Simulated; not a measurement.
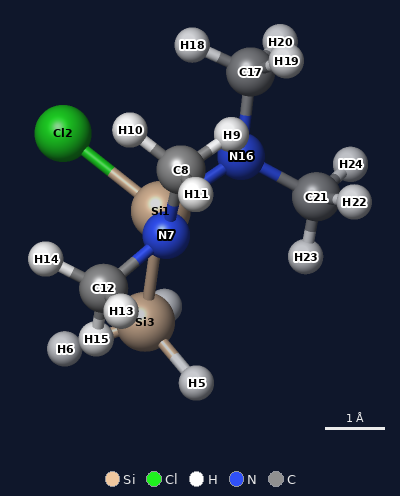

Figure 1. The input geometry (ball-and-stick view, seen at a tilt; atoms are numbered from 1 in the order of the input). Bond lengths as drawn: Cl–Si 2.14 Å, C–H 1.10 to 1.11 Å, C–N 1.47 to 1.49 Å, H–Si 1.44 Å, N–Si 1.74 to 1.76 Å and Si–Si 2.26 Å.

Run report: C4H15ClN2Si2, molecular dynamics (part 1 of 5)

- system: C4H15ClN2Si2
- method: RKS PBE0-D4/STO-3G

It belongs to a series of runs on one base structure; here: dynamics from the start. Figures and captions count atoms from 1; the log counts them from 0 in places.

### The input
```yaml
crystal:
  periodic: [false, false, false]
  atoms:
    - { symbol: Si, position_ang: [0.043152, -0.014951, -0.208799] }
    - { symbol: Cl, position_ang: [-0.103985, 0.144593, 1.915144] }
    - { symbol: Si, position_ang: [2.206634, 0.051001, -0.858051] }
    - { symbol: H, position_ang: [2.825639, -1.231531, -0.629351] }
    - { symbol: H, position_ang: [2.292674, 0.365036, -2.264215] }
    - { symbol: H, position_ang: [2.922646, 1.057291, -0.112934] }
    - { symbol: "N", position_ang: [-0.826074, 1.331314, -0.925969] }
    - { symbol: C, position_ang: [-2.288132, 1.41041, -0.671282] }
    - { symbol: H, position_ang: [-2.753068, 0.436404, -0.882061] }
    - { symbol: H, position_ang: [-2.53764, 1.696247, 0.36986] }
    - { symbol: H, position_ang: [-2.737616, 2.15966, -1.343614] }
    - { symbol: C, position_ang: [-0.200331, 2.671792, -0.780027] }
    - { symbol: H, position_ang: [-0.68567, 3.382065, -1.469422] }
    - { symbol: H, position_ang: [-0.281649, 3.086855, 0.244118] }
    - { symbol: H, position_ang: [0.867325, 2.616631, -1.04234] }
    - { symbol: "N", position_ang: [-0.684933, -1.549575, -0.563845] }
    - { symbol: C, position_ang: [-1.91037, -2.022373, 0.104926] }
    - { symbol: H, position_ang: [-1.977882, -1.565395, 1.104123] }
    - { symbol: H, position_ang: [-2.83672, -1.784375, -0.454869] }
    - { symbol: H, position_ang: [-1.873979, -3.119333, 0.22828] }
    - { symbol: C, position_ang: [-0.47967, -2.152277, -1.893816] }
    - { symbol: H, position_ang: [-1.225024, -1.822978, -2.646431] }
    - { symbol: H, position_ang: [0.520021, -1.894156, -2.277172] }
    - { symbol: H, position_ang: [-0.543246, -3.252455, -1.824955] }
basis:
  gaussian: { orbitals: STO-3G }
hamiltonian:
  xc: pbe0
  dispersion: d4
md:
  timestep: 0.5
  n_steps: 150
  ensemble: nvt_nose_hoover
  temperature: 1000.0
  initial_velocities: maxwell_boltzmann
  seed: 826051
  nose_hoover: { tau: 20.0, chain_length: 1 }
```

Machine: 1 thread of Intel Xeon (Granite Rapids), 32 GiB of memory available, shared host.

Launch command:
```bash
dft run input.yaml --threads 1 --pin off --max-ram 2048MiB --backend cpu --events-out ev --progress --plain --runs-dir out
```

### Output
```
Engine: dft, x86_64-unknown-linux-gnu
Functional definition: PBE0
  parameter a = 0.25
  parameter kappa = 0.804
  parameter beta = 0.06672455060314922
  exchange = (1 - a)*pbe_x(kappa = kappa, mu = beta*pi^2/3) + a*exact_x
  correlation = pbe_c(beta = beta)
1038 factors; integrals over basis functions are off by at most 1.3e-5 eV
mean field evaluation 1: about -35223.1788 eV, gradient 2.9e1 eV
mean field evaluation 2: about -35224.1317 eV, gradient 2.6e1 eV
mean field evaluation 4: about -35226.3025 eV, gradient 8.0e-1 eV
mean field evaluation 8: about -35226.2311 eV, gradient 2.5e-2 eV
mean field -35226.23105454 eV, -1294.5401140572 hartree, gradient 1.2e-5 eV, S^2 0.000000; 0 other end points of the search recorded, 0 dependent functions left out
the calculation of the forces begins
reference -35226.23108041 eV, -1294.5401150081 hartree; 49, 49 occupied and 23, 23 virtual orbitals, 1038 factors
md step     0: t =     0.00 fs  T =  1000.0 K  F+E_penalty+E_count = -35226.90447233 eV  E_kin = 2.843720 eV  conserved = -35224.06075235 eV  (22 SCF iters)
these checks for a lower state are left out or cut short: starts, cluster_reference, orbital_swaps, neighbouring_geometries, increment
1038 factors; integrals over basis functions are off by at most 1.3e-5 eV
mean field evaluation 16: about -35226.2362 eV, gradient 9.0e-3 eV
mean field -35226.16110287 eV, -1294.5375433809 hartree, gradient 1.8e-5 eV, S^2 0.000000; 0 other end points of the search recorded, 0 dependent functions left out
the calculation of the forces begins
reference -35226.16112877 eV, -1294.5375443327 hartree; 49, 49 occupied and 23, 23 virtual orbitals, 1038 factors
md step     1: t =     0.50 fs  T =   975.8 K  F+E_penalty+E_count = -35226.83419838 eV  E_kin = 2.774822 eV  conserved = -35224.05938729 eV  (25 SCF iters, 3 dispersion substeps)
[... from here on the SCF iterations and repeated set-up lines of each step are left out, up to the last step ...]
md step     2: t =     1.00 fs  T =   910.2 K  F+E_penalty+E_count = -35226.64422833 eV  E_kin = 2.588335 eV  conserved = -35224.05601135 eV  (25 SCF iters, 3 dispersion substeps)
md step     3: t =     1.50 fs  T =   821.4 K  F+E_penalty+E_count = -35226.38709718 eV  E_kin = 2.335740 eV  conserved = -35224.05185456 eV  (25 SCF iters, 3 dispersion substeps)
md step     4: t =     2.00 fs  T =   731.6 K  F+E_penalty+E_count = -35226.12752201 eV  E_kin = 2.080378 eV  conserved = -35224.04847127 eV  (25 SCF iters, 3 dispersion substeps)
md step     5: t =     2.50 fs  T =   659.0 K  F+E_penalty+E_count = -35225.91832212 eV  E_kin = 1.873997 eV  conserved = -35224.04705131 eV  (25 SCF iters, 3 dispersion substeps)
md step     6: t =     3.00 fs  T =   611.6 K  F+E_penalty+E_count = -35225.78221251 eV  E_kin = 1.739233 eV  conserved = -35224.04774934 eV  (25 SCF iters, 3 dispersion substeps)
md step     7: t =     3.50 fs  T =   586.2 K  F+E_penalty+E_count = -35225.70907604 eV  E_kin = 1.666855 eV  conserved = -35224.04973974 eV  (26 SCF iters, 3 dispersion substeps)
md step     8: t =     4.00 fs  T =   572.2 K  F+E_penalty+E_count = -35225.66797589 eV  E_kin = 1.627056 eV  conserved = -35224.05194808 eV  (25 SCF iters, 3 dispersion substeps)
md step     9: t =     4.50 fs  T =   557.5 K  F+E_penalty+E_count = -35225.62367721 eV  E_kin = 1.585359 eV  conserved = -35224.05362811 eV  (25 SCF iters, 3 dispersion substeps)
md step    10: t =     5.00 fs  T =   532.7 K  F+E_penalty+E_count = -35225.54898891 eV  E_kin = 1.514894 eV  conserved = -35224.05439430 eV  (25 SCF iters, 3 dispersion substeps)
md step    11: t =     5.50 fs  T =   493.6 K  F+E_penalty+E_count = -35225.43182067 eV  E_kin = 1.403695 eV  conserved = -35224.05397465 eV  (27 SCF iters, 3 dispersion substeps)
md step    12: t =     6.00 fs  T =   442.9 K  F+E_penalty+E_count = -35225.27981959 eV  E_kin = 1.259404 eV  conserved = -35224.05216891 eV  (27 SCF iters, 3 dispersion substeps)
md step    13: t =     6.50 fs  T =   390.9 K  F+E_penalty+E_count = -35225.12292688 eV  E_kin = 1.111601 eV  conserved = -35224.04915910 eV  (27 SCF iters, 3 dispersion substeps)
md step    14: t =     7.00 fs  T =   354.3 K  F+E_penalty+E_count = -35225.00935016 eV  E_kin = 1.007492 eV  conserved = -35224.04593156 eV  (25 SCF iters, 3 dispersion substeps)
md step    15: t =     7.50 fs  T =   350.3 K  F+E_penalty+E_count = -35224.98946978 eV  E_kin = 0.996083 eV  conserved = -35224.04417132 eV  (26 SCF iters, 3 dispersion substeps)
md step    16: t =     8.00 fs  T =   388.1 K  F+E_penalty+E_count = -35225.09017644 eV  E_kin = 1.103609 eV  conserved = -35224.04524189 eV  (25 SCF iters, 3 dispersion substeps)
md step    17: t =     8.50 fs  T =   462.2 K  F+E_penalty+E_count = -35225.29478807 eV  E_kin = 1.314494 eV  conserved = -35224.04897903 eV  (23 SCF iters, 3 dispersion substeps)
md step    18: t =     9.00 fs  T =   553.3 K  F+E_penalty+E_count = -35225.54549798 eV  E_kin = 1.573438 eV  conserved = -35224.05366399 eV  (25 SCF iters, 3 dispersion substeps)
md step    19: t =     9.50 fs  T =   636.3 K  F+E_penalty+E_count = -35225.76888347 eV  E_kin = 1.809344 eV  conserved = -35224.05721548 eV  (25 SCF iters, 3 dispersion substeps)
md step    20: t =    10.00 fs  T =   691.3 K  F+E_penalty+E_count = -35225.90766103 eV  E_kin = 1.965793 eV  conserved = -35224.05833933 eV  (25 SCF iters, 3 dispersion substeps)
md step    21: t =    10.50 fs  T =   710.9 K  F+E_penalty+E_count = -35225.94149173 eV  E_kin = 2.021725 eV  conserved = -35224.05686597 eV  (25 SCF iters, 3 dispersion substeps)
md step    22: t =    11.00 fs  T =   701.8 K  F+E_penalty+E_count = -35225.89060949 eV  E_kin = 1.995642 eV  conserved = -35224.05358209 eV  (25 SCF iters, 3 dispersion substeps)
md step    23: t =    11.50 fs  T =   680.2 K  F+E_penalty+E_count = -35225.80398563 eV  E_kin = 1.934427 eV  conserved = -35224.04995549 eV  (25 SCF iters, 3 dispersion substeps)
md step    24: t =    12.00 fs  T =   665.1 K  F+E_penalty+E_count = -35225.73659720 eV  E_kin = 1.891347 eV  conserved = -35224.04761403 eV  (25 SCF iters, 3 dispersion substeps)
md step    25: t =    12.50 fs  T =   668.8 K  F+E_penalty+E_count = -35225.72441652 eV  E_kin = 1.901877 eV  conserved = -35224.04747478 eV  (25 SCF iters, 3 dispersion substeps)
md step    26: t =    13.00 fs  T =   692.6 K  F+E_penalty+E_count = -35225.77003292 eV  E_kin = 1.969596 eV  conserved = -35224.04920480 eV  (26 SCF iters, 3 dispersion substeps)
md step    27: t =    13.50 fs  T =   727.8 K  F+E_penalty+E_count = -35225.84675672 eV  E_kin = 2.069517 eV  conserved = -35224.05164595 eV  (26 SCF iters, 3 dispersion substeps)
md step    28: t =    14.00 fs  T =   760.9 K  F+E_penalty+E_count = -35225.91542822 eV  E_kin = 2.163686 eV  conserved = -35224.05373927 eV  (25 SCF iters, 3 dispersion substeps)
md step    29: t =    14.50 fs  T =   779.7 K  F+E_penalty+E_count = -35225.94090309 eV  E_kin = 2.217123 eV  conserved = -35224.05498879 eV  (25 SCF iters, 3 dispersion substeps)
md step    30: t =    15.00 fs  T =   776.1 K  F+E_penalty+E_count = -35225.90094508 eV  E_kin = 2.207005 eV  conserved = -35224.05526548 eV  (25 SCF iters, 3 dispersion substeps)
md step    31: t =    15.50 fs  T =   747.6 K  F+E_penalty+E_count = -35225.78919668 eV  E_kin = 2.126096 eV  conserved = -35224.05453678 eV  (26 SCF iters, 3 dispersion substeps)
md step    32: t =    16.00 fs  T =   697.8 K  F+E_penalty+E_count = -35225.61632643 eV  E_kin = 1.984247 eV  conserved = -35224.05273182 eV  (25 SCF iters, 3 dispersion substeps)
md step    33: t =    16.50 fs  T =   636.2 K  F+E_penalty+E_count = -35225.41086584 eV  E_kin = 1.809245 eV  conserved = -35224.04995437 eV  (25 SCF iters, 3 dispersion substeps)
md step    34: t =    17.00 fs  T =   578.2 K  F+E_penalty+E_count = -35225.21671159 eV  E_kin = 1.644181 eV  conserved = -35224.04684600 eV  (27 SCF iters, 3 dispersion substeps)
md step    35: t =    17.50 fs  T =   540.4 K  F+E_penalty+E_count = -35225.08234069 eV  E_kin = 1.536744 eV  conserved = -35224.04467855 eV  (26 SCF iters, 3 dispersion substeps)
md step    36: t =    18.00 fs  T =   534.5 K  F+E_penalty+E_count = -35225.04106689 eV  E_kin = 1.520077 eV  conserved = -35224.04474549 eV  (23 SCF iters, 3 dispersion substeps)
md step    37: t =    18.50 fs  T =   560.6 K  F+E_penalty+E_count = -35225.09172253 eV  E_kin = 1.594258 eV  conserved = -35224.04725990 eV  (25 SCF iters, 3 dispersion substeps)
md step    38: t =    19.00 fs  T =   605.7 K  F+E_penalty+E_count = -35225.19504184 eV  E_kin = 1.722448 eV  conserved = -35224.05102710 eV  (26 SCF iters, 3 dispersion substeps)
md step    39: t =    19.50 fs  T =   649.6 K  F+E_penalty+E_count = -35225.29132243 eV  E_kin = 1.847305 eV  conserved = -35224.05415357 eV  (26 SCF iters, 3 dispersion substeps)
md step    40: t =    20.00 fs  T =   674.6 K  F+E_penalty+E_count = -35225.32905795 eV  E_kin = 1.918275 eV  conserved = -35224.05518902 eV  (26 SCF iters, 3 dispersion substeps)
md step    41: t =    20.50 fs  T =   673.1 K  F+E_penalty+E_count = -35225.28784021 eV  E_kin = 1.914165 eV  conserved = -35224.05374667 eV  (26 SCF iters, 3 dispersion substeps)
md step    42: t =    21.00 fs  T =   650.9 K  F+E_penalty+E_count = -35225.18548417 eV  E_kin = 1.850863 eV  conserved = -35224.05050520 eV  (26 SCF iters, 3 dispersion substeps)
md step    43: t =    21.50 fs  T =   623.4 K  F+E_penalty+E_count = -35225.06839774 eV  E_kin = 1.772636 eV  conserved = -35224.04690414 eV  (27 SCF iters, 3 dispersion substeps)
md step    44: t =    22.00 fs  T =   608.8 K  F+E_penalty+E_count = -35224.98977304 eV  E_kin = 1.731278 eV  conserved = -35224.04455319 eV  (26 SCF iters, 3 dispersion substeps)
md step    45: t =    22.50 fs  T =   619.7 K  F+E_penalty+E_count = -35224.98494858 eV  E_kin = 1.762296 eV  conserved = -35224.04437196 eV  (26 SCF iters, 3 dispersion substeps)
md step    46: t =    23.00 fs  T =   657.8 K  F+E_penalty+E_count = -35225.05692736 eV  E_kin = 1.870567 eV  conserved = -35224.04601806 eV  (26 SCF iters, 3 dispersion substeps)
md step    47: t =    23.50 fs  T =   714.9 K  F+E_penalty+E_count = -35225.18015029 eV  E_kin = 2.033060 eV  conserved = -35224.04834259 eV  (26 SCF iters, 3 dispersion substeps)
md step    48: t =    24.00 fs  T =   778.5 K  F+E_penalty+E_count = -35225.31691486 eV  E_kin = 2.213867 eV  conserved = -35224.05030525 eV  (26 SCF iters, 3 dispersion substeps)
md step    49: t =    24.50 fs  T =   836.8 K  F+E_penalty+E_count = -35225.43340636 eV  E_kin = 2.379600 eV  conserved = -35224.05146006 eV  (25 SCF iters, 3 dispersion substeps)
md step    50: t =    25.00 fs  T =   881.8 K  F+E_penalty+E_count = -35225.50760250 eV  E_kin = 2.507552 eV  conserved = -35224.05182751 eV  (26 SCF iters, 3 dispersion substeps)
md step    51: t =    25.50 fs  T =   909.8 K  F+E_penalty+E_count = -35225.53019155 eV  E_kin = 2.587239 eV  conserved = -35224.05153844 eV  (25 SCF iters, 3 dispersion substeps)
md step    52: t =    26.00 fs  T =   921.2 K  F+E_penalty+E_count = -35225.50328502 eV  E_kin = 2.619613 eV  conserved = -35224.05061765 eV  (26 SCF iters, 3 dispersion substeps)
md step    53: t =    26.50 fs  T =   920.2 K  F+E_penalty+E_count = -35225.44006298 eV  E_kin = 2.616933 eV  conserved = -35224.04903389 eV  (26 SCF iters, 3 dispersion substeps)
md step    54: t =    27.00 fs  T =   915.2 K  F+E_penalty+E_count = -35225.36460969 eV  E_kin = 2.602523 eV  conserved = -35224.04701857 eV  (24 SCF iters, 3 dispersion substeps)
md step    55: t =    27.50 fs  T =   916.5 K  F+E_penalty+E_count = -35225.30743054 eV  E_kin = 2.606179 eV  conserved = -35224.04536255 eV  (26 SCF iters, 3 dispersion substeps)
md step    56: t =    28.00 fs  T =   932.5 K  F+E_penalty+E_count = -35225.29288143 eV  E_kin = 2.651852 eV  conserved = -35224.04514621 eV  (25 SCF iters, 3 dispersion substeps)
md step    57: t =    28.50 fs  T =   964.2 K  F+E_penalty+E_count = -35225.32284204 eV  E_kin = 2.741837 eV  conserved = -35224.04689362 eV  (26 SCF iters, 3 dispersion substeps)
md step    58: t =    29.00 fs  T =  1001.9 K  F+E_penalty+E_count = -35225.36890238 eV  E_kin = 2.849036 eV  conserved = -35224.04990699 eV  (26 SCF iters, 3 dispersion substeps)
md step    59: t =    29.50 fs  T =  1029.0 K  F+E_penalty+E_count = -35225.38245058 eV  E_kin = 2.926196 eV  conserved = -35224.05256373 eV  (27 SCF iters, 3 dispersion substeps)
md step    60: t =    30.00 fs  T =  1030.0 K  F+E_penalty+E_count = -35225.31903226 eV  E_kin = 2.929160 eV  conserved = -35224.05327976 eV  (27 SCF iters, 3 dispersion substeps)
md step    61: t =    30.50 fs  T =   998.9 K  F+E_penalty+E_count = -35225.16261658 eV  E_kin = 2.840564 eV  conserved = -35224.05148861 eV  (27 SCF iters, 3 dispersion substeps)
md step    62: t =    31.00 fs  T =   942.4 K  F+E_penalty+E_count = -35224.93515978 eV  E_kin = 2.679863 eV  conserved = -35224.04792749 eV  (27 SCF iters, 3 dispersion substeps)
md step    63: t =    31.50 fs  T =   877.1 K  F+E_penalty+E_count = -35224.68644083 eV  E_kin = 2.494276 eV  conserved = -35224.04421422 eV  (27 SCF iters, 3 dispersion substeps)
md step    64: t =    32.00 fs  T =   821.3 K  F+E_penalty+E_count = -35224.46984722 eV  E_kin = 2.335660 eV  conserved = -35224.04206741 eV  (27 SCF iters, 3 dispersion substeps)
md step    65: t =    32.50 fs  T =   786.3 K  F+E_penalty+E_count = -35224.31687834 eV  E_kin = 2.235943 eV  conserved = -35224.04216018 eV  (27 SCF iters, 3 dispersion substeps)
md step    66: t =    33.00 fs  T =   772.2 K  F+E_penalty+E_count = -35224.22619957 eV  E_kin = 2.196000 eV  conserved = -35224.04372148 eV  (27 SCF iters, 3 dispersion substeps)
md step    67: t =    33.50 fs  T =   771.6 K  F+E_penalty+E_count = -35224.17370120 eV  E_kin = 2.194353 eV  conserved = -35224.04529548 eV  (27 SCF iters, 3 dispersion substeps)
md step    68: t =    34.00 fs  T =   776.1 K  F+E_penalty+E_count = -35224.13363761 eV  E_kin = 2.206908 eV  conserved = -35224.04585774 eV  (27 SCF iters, 3 dispersion substeps)
md step    69: t =    34.50 fs  T =   781.5 K  F+E_penalty+E_count = -35224.09449554 eV  E_kin = 2.222447 eV  conserved = -35224.04531779 eV  (27 SCF iters, 3 dispersion substeps)
md step    70: t =    35.00 fs  T =   789.7 K  F+E_penalty+E_count = -35224.06147242 eV  E_kin = 2.245688 eV  conserved = -35224.04427674 eV  (27 SCF iters, 3 dispersion substeps)
md step    71: t =    35.50 fs  T =   805.2 K  F+E_penalty+E_count = -35224.04821512 eV  E_kin = 2.289847 eV  conserved = -35224.04350887 eV  (27 SCF iters, 3 dispersion substeps)
md step    72: t =    36.00 fs  T =   831.9 K  F+E_penalty+E_count = -35224.06535983 eV  E_kin = 2.365770 eV  conserved = -35224.04344104 eV  (25 SCF iters, 3 dispersion substeps)
md step    73: t =    36.50 fs  T =   870.5 K  F+E_penalty+E_count = -35224.11381298 eV  E_kin = 2.475347 eV  conserved = -35224.04386851 eV  (27 SCF iters, 3 dispersion substeps)
md step    74: t =    37.00 fs  T =   919.0 K  F+E_penalty+E_count = -35224.18705934 eV  E_kin = 2.613362 eV  conserved = -35224.04420520 eV  (27 SCF iters, 3 dispersion substeps)
md step    75: t =    37.50 fs  T =   975.7 K  F+E_penalty+E_count = -35224.27911552 eV  E_kin = 2.774715 eV  conserved = -35224.04411258 eV  (27 SCF iters, 3 dispersion substeps)
md step    76: t =    38.00 fs  T =  1040.4 K  F+E_penalty+E_count = -35224.38918269 eV  E_kin = 2.958695 eV  conserved = -35224.04392059 eV  (27 SCF iters, 3 dispersion substeps)
md step    77: t =    38.50 fs  T =  1112.7 K  F+E_penalty+E_count = -35224.51676974 eV  E_kin = 3.164331 eV  conserved = -35224.04444209 eV  (27 SCF iters, 3 dispersion substeps)
md step    78: t =    39.00 fs  T =  1188.4 K  F+E_penalty+E_count = -35224.65004607 eV  E_kin = 3.379419 eV  conserved = -35224.04613581 eV  (26 SCF iters, 3 dispersion substeps)
md step    79: t =    39.50 fs  T =  1257.1 K  F+E_penalty+E_count = -35224.75972402 eV  E_kin = 3.574980 eV  conserved = -35224.04818768 eV  (25 SCF iters, 3 dispersion substeps)
md step    80: t =    40.00 fs  T =  1307.0 K  F+E_penalty+E_count = -35224.81102965 eV  E_kin = 3.716626 eV  conserved = -35224.04889176 eV  (26 SCF iters, 3 dispersion substeps)
md step    81: t =    40.50 fs  T =  1331.9 K  F+E_penalty+E_count = -35224.78806608 eV  E_kin = 3.787454 eV  conserved = -35224.04738185 eV  (25 SCF iters, 3 dispersion substeps)
md step    82: t =    41.00 fs  T =  1336.5 K  F+E_penalty+E_count = -35224.70686705 eV  E_kin = 3.800767 eV  conserved = -35224.04463110 eV  (26 SCF iters, 3 dispersion substeps)
md step    83: t =    41.50 fs  T =  1332.4 K  F+E_penalty+E_count = -35224.60264936 eV  E_kin = 3.788838 eV  conserved = -35224.04253199 eV  (26 SCF iters, 3 dispersion substeps)
md step    84: t =    42.00 fs  T =  1328.4 K  F+E_penalty+E_count = -35224.50278410 eV  E_kin = 3.777607 eV  conserved = -35224.04224073 eV  (26 SCF iters, 3 dispersion substeps)
md step    85: t =    42.50 fs  T =  1325.9 K  F+E_penalty+E_count = -35224.40989341 eV  E_kin = 3.770352 eV  conserved = -35224.04317992 eV  (26 SCF iters, 3 dispersion substeps)
md step    86: t =    43.00 fs  T =  1319.9 K  F+E_penalty+E_count = -35224.30878910 eV  E_kin = 3.753310 eV  conserved = -35224.04388448 eV  (26 SCF iters, 3 dispersion substeps)
md step    87: t =    43.50 fs  T =  1306.3 K  F+E_penalty+E_count = -35224.18698417 eV  E_kin = 3.714669 eV  conserved = -35224.04337351 eV  (26 SCF iters, 3 dispersion substeps)
md step    88: t =    44.00 fs  T =  1286.7 K  F+E_penalty+E_count = -35224.04944240 eV  E_kin = 3.658963 eV  conserved = -35224.04173908 eV  (25 SCF iters, 3 dispersion substeps)
md step    89: t =    44.50 fs  T =  1268.5 K  F+E_penalty+E_count = -35223.91804500 eV  E_kin = 3.607161 eV  conserved = -35224.03987246 eV  (26 SCF iters, 3 dispersion substeps)
```

Time and hardware: the PBE0-D4/STO-3G dynamics run behind this (24 atoms in its input) needed 14 min of wall time on one thread of Intel Xeon 6975P-C (Granite Rapids). The machine was shared, and the program was a development build.
